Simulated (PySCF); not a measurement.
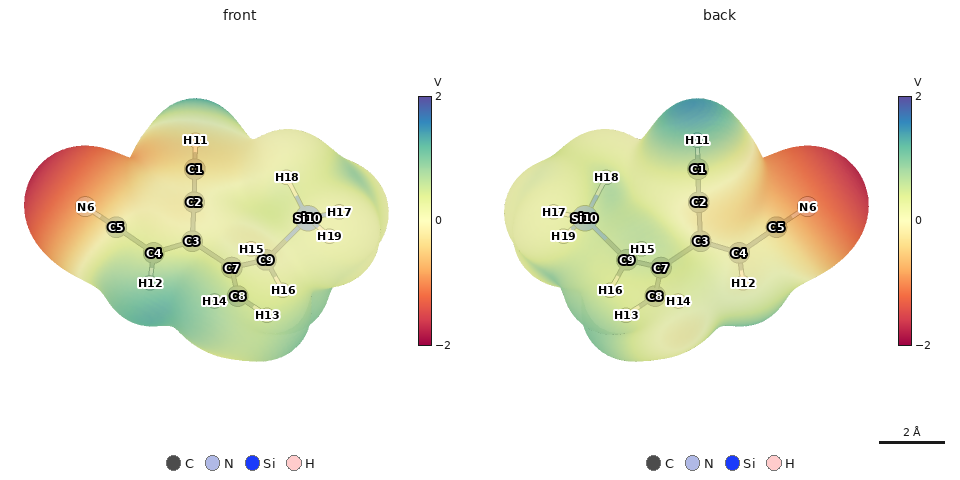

*C8H9NSi. The molecular electrostatic potential painted on the density surface at 0.001 e/bohr³, seen from the front and from behind; red is negative and blue positive.*

Geometry: GFN2-xTB.

All numbers below come from PBE0/pcSseg-1, SCF density, gas phase, non-relativistic (PySCF).

```xyz
19

C     1.5629    1.9661    0.9250
C     1.2313    0.8454    0.6478
C     0.8695   -0.4871    0.3358
C     1.8158   -1.4517    0.4323
C     3.1364   -1.1672    0.8010
N     4.2238   -0.9532    1.1038
C    -0.5250   -0.7506   -0.0328
C    -0.8721   -1.8289   -0.7376
C    -1.5350    0.2694    0.3791
Si   -1.8367    1.5523   -1.0093
H     1.8536    2.9450    1.1651
H     1.5902   -2.4913    0.2424
H    -1.9018   -2.0102   -0.9940
H    -0.1601   -2.5506   -1.0982
H    -1.2115    0.7781    1.2870
H    -2.4805   -0.2285    0.5973
H    -2.8070    2.5266   -0.5094
H    -0.5842    2.2077   -1.3765
H    -2.3793    0.8380   -2.1663
```

Where is the surface potential most negative and most positive?

Answer. The most negative region (about −1.7 V) lies over N6, the most positive (about +1.5 V) over H11. N6 is a likely acceptor of a hydrogen bond.

Cost: the PBE0/pcSseg-1 NMR shielding run behind this (19 atoms in its input) took 1.9 min of wall time on one thread of Arm Neoverse N1, with a peak memory of 1 GiB. The host was shared, so the time is rough.
